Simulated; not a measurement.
# ClFGe₂H₄: what the fields show

The calculation's input:

```
crystal:
  periodic: [false, false, false]
  atoms:
    - { symbol: Ge, position_ang: [0.0, 0.0, 0.0] }
    - { symbol: Ge, position_ang: [0.0, 0.0, 2.4] }
    - { symbol: H, position_ang: [-1.3958, -0.4318, 2.9174] }
    - { symbol: H, position_ang: [1.0719, -0.9929, 2.9174] }
    - { symbol: H, position_ang: [0.324, 1.4247, 2.9174] }
    - { symbol: H, position_ang: [1.4616, 0.0, -0.5162] }
    - { symbol: F, position_ang: [-0.7913, 1.3709, -0.5594] }
    - { symbol: Cl, position_ang: [-1.0456, -1.8115, -0.7393] }
basis:
  gaussian: { orbitals: def2-SVP }
hamiltonian:
  xc: pbe
  dispersion: d4
relax:
  f_tol: 0.02
  max_steps: 40
output:
  orbitals: {}
```

Launched as:

```sh
dft run input.yaml --threads 2 --pin off --max-ram 3072MiB --backend cpu --events-out ev --progress --plain --runs-dir out
```

The fields are those of the run's last geometry, not of the input's.

The calculation used RKS PBE-D4/def2-SVP.

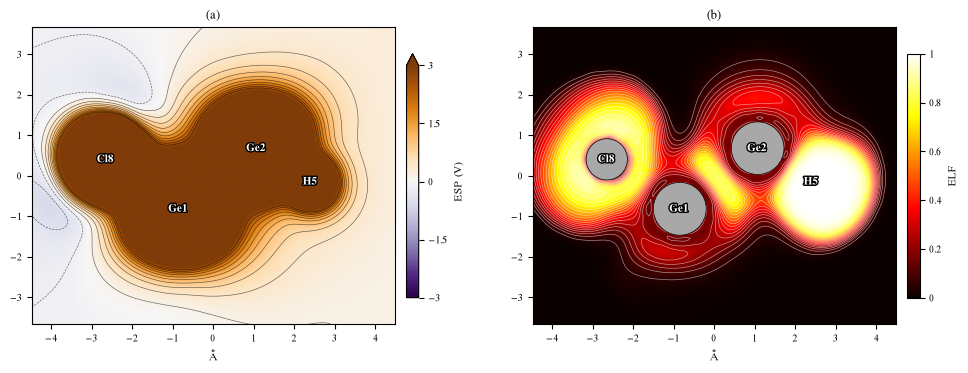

Figure 1. (a) electrostatic potential; (b) ELF on the plane of atoms Ge1, Ge2 and H5. Grey discs cover the atomic cores in the ELF map.

What do the fields say about this system?

- The plane passes through Ge, H and Cl nuclei.
- Ge–Cl (2.18 Å): the ELF peaks at about 0.85 in the valence shell of Cl, 0.8 Å from its nucleus, and is about 0.60 at the midpoint.
- Ge–Ge (2.44 Å): the ELF peaks at about 0.85 between the atoms; a shared electron pair.
- Ge–H (1.55 Å): the ELF climbs to about 1 towards the hydrogen.
- The ELF also peaks beside Cl8, away from the bonds: lone-pair regions.
- In this plane, outside the dense part of the molecule, the potential is most negative (−0.6 V) near Cl8.

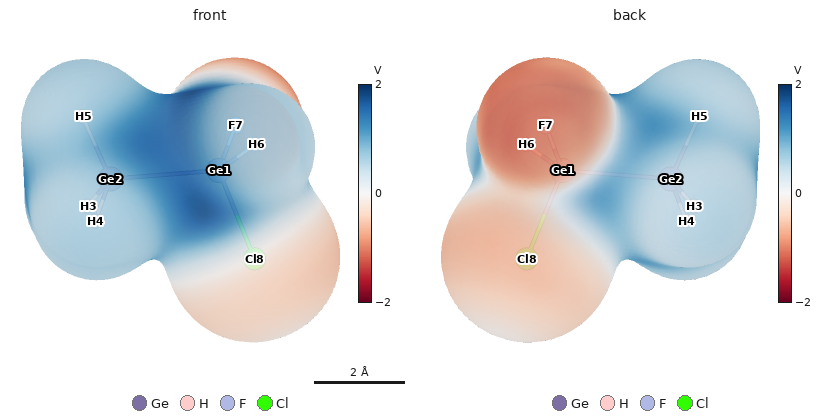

Figure 2. The electrostatic potential painted on the density surface at 0.002 e/bohr³, seen from the front and from behind; red is negative and blue positive.

Which sites attract a positive test charge, and which a negative one?

A positive charge is drawn to the negative regions and a negative charge to the positive ones. The most negative region (about −1.1 V, or −25 kcal/mol for a unit charge) lies over F7, the most positive (about +1.7 V, or +39 kcal/mol for a unit charge) over Ge1.

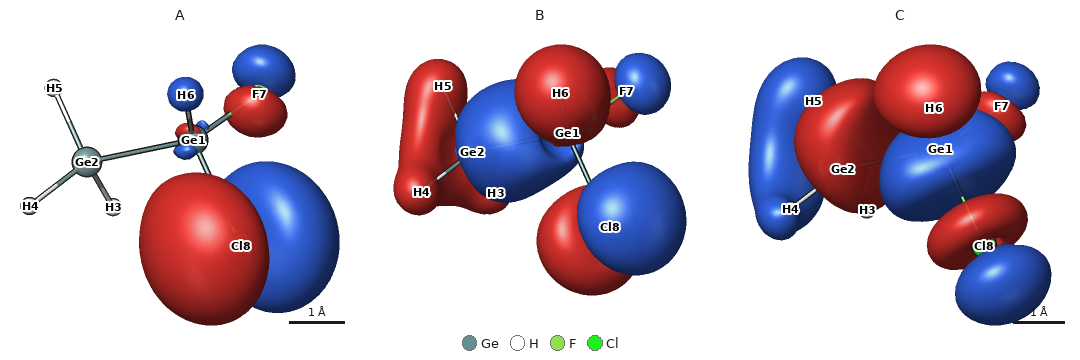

Figure 3. Three frontier orbitals at ±0.08 Å⁻³ᐟ² (blue and red are the two phases), in no order.

Which picture is the HOMO−1, the HOMO and the LUMO?

A is the HOMO−1 (−7.65 eV). By Hirshfeld shares it lies mainly on Cl8 (about 85 %); largely a lone pair of Cl8. B is the HOMO (−7.05 eV). It lies mainly on Cl8 (about 45 %), Ge2 (about 20 %), Ge1 (about 15 %), H6 (about 10 %) and F7 (about 5 %). C is the LUMO (−1.48 eV). Its weight (Hirshfeld) is mainly on Ge1 (about 30 %), Ge2 (about 25 %), Cl8 (about 20 %) and H6 (about 10 %).

What is the HOMO–LUMO gap?

5.57 eV between the orbital energies.

Cost: the PBE-D4/def2-SVP relaxation behind this (8 atoms in its input) took 17 s on 2 threads of Arm Neoverse V2, with a peak memory of 0.17 GiB. The host was shared, so the time is rough. The program was a development build.
